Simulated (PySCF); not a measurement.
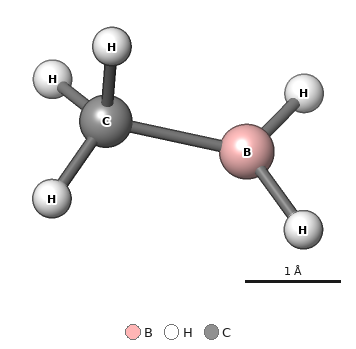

The structure (ball-and-stick view, seen at a tilt). Bond lengths as drawn: B–C 1.55 Å, B–H 1.20 Å and C–H 1.09 to 1.11 Å.

# Frequency calculation of CH$_{5}$B

- system: CH$_{5}$B
- method: RKS PBE0-D4/def2-TZVP, density fitting (PySCF 2.14.0)

The geometry comes from this level: PBE0-D4/def2-TZVP.

### Input
```python
import json, numpy as np
from pyscf import gto, scf, dft, mp, cc
EV, BOHR = 27.211386245988, 0.529177210903
mol = gto.M(atom="""
B 0.356727 0.089623 -0.689391
H 0.419861 -1.018155 -1.143127
H -0.062611 0.964269 -1.393630
C 0.882479 0.396750 0.733977
H 0.869922 -0.447041 1.426129
H 0.456475 1.283620 1.206263
H 1.949532 0.629694 0.566078
""", basis="def2-tzvp", charge=0, spin=0, max_memory=8670, verbose=0)
def mean_field(mol, dm=None):
    mf = dft.RKS(mol, xc="pbe0").density_fit()
    mf.conv_tol = 1e-9; mf.grids.level = 4
    mf.kernel(dm0=dm)
    if not mf.converged: mf = mf.newton().run(mf.mo_coeff, mf.mo_occ)
    assert mf.converged
    return mf
def d4(mol):
    from pyscf.dispersion.dftd4 import DFTD4Dispersion
    real = gto.M(atom=[(mol.atom_pure_symbol(i), mol.atom_coord(i)) for i in range(7)], unit='B', charge=mol.charge, spin=None, basis='def2-svp', verbose=0)
    r = DFTD4Dispersion(real, xc="pbe0", atm=True).get_dispersion(grad=True); return r["energy"], r["gradient"]
def energy_and_gradient(mol, dm=None):
    mf = mean_field(mol, dm); e, g = d4(mol)
    return mf, (mf.e_tot + e) * EV, (mf.nuc_grad_method().kernel()[:7] + g) * EV / BOHR
out = {}
from pyscf.hessian import thermo
mf = mean_field(mol); n = mol.natm; h = mf.Hessian().kernel(); x0 = mol.atom_coords()
for i in range(n):
    for a in range(3):
        g = []
        for s in (1, -1):
            x = x0.copy(); x[i, a] += s * 0.005; g.append(d4(mol.set_geom_(x, unit='B', inplace=False))[1])
        h[i, :, a, :] += (g[0] - g[1]) / 0.01
for i in range(n): h[i, i] -= h[i].sum(0)  # translational sum rule: the analytic Hessian lacks the grid's response
w = thermo.harmonic_analysis(mol, h, imaginary_freq=False)['freq_wavenumber']; r = w[w > 0] * 1.239842e-4; T = [298.15, 498.15, 698.15, 898.15]
print("Vibrations: " + " ".join(f"{a:.2f}" for a in w) + f" cm⁻¹, zero-point energy {r.sum() / 2:.6f} eV")
A = [r.sum() / 2 + 8.617333e-5 * t * np.log(1 - np.exp(-r / 8.617333e-5 / t)).sum() for t in T]
out.update(energy=(mf.e_tot + d4(mol)[0]) * EV, converged=True, hessian=(h.transpose(0, 2, 1, 3).reshape(3 * n, -1) * EV / BOHR**2).round(5).tolist(), temperatures=T, free_energy=A)
out['s2'] = mf.spin_square()[0]; out['nelec'] = mol.nelec
print(f"Total energy {out['energy']:.6f} eV, <S^2> {out['s2']:.4f}")
json.dump(out, open("out.json", "w"), default=float)
```

Hardware: 4 threads of Intel Xeon @ 2.50GHz, 180 GiB of memory available, shared host.

Command:
```bash
OMP_NUM_THREADS=4 python run.py
```

### Log
```
Vibrations: 173.03 541.31 679.63 984.46 1058.95 1079.63 1240.36 1316.86 1417.51 1466.90 2568.48 2642.00 2986.81 3092.67 3145.68 cm⁻¹, zero-point energy 1.512253 eV
Total energy -1792.375260 eV, <S^2> 0.0000
```

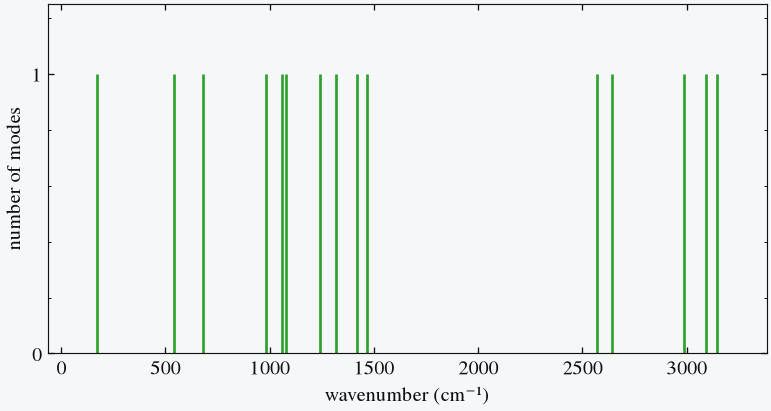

Harmonic vibrational wavenumbers from the force constants; neighbouring modes closer than 14 cm⁻¹ are counted in one stick. 15 modes from 173 to 3146 cm⁻¹, none imaginary.

### Results in brief

- outcome: converged
- total energy: −1792.3753 eV
- wall time: 78 s (CPU time 4.1 min)
- peak memory: 1.2 GiB
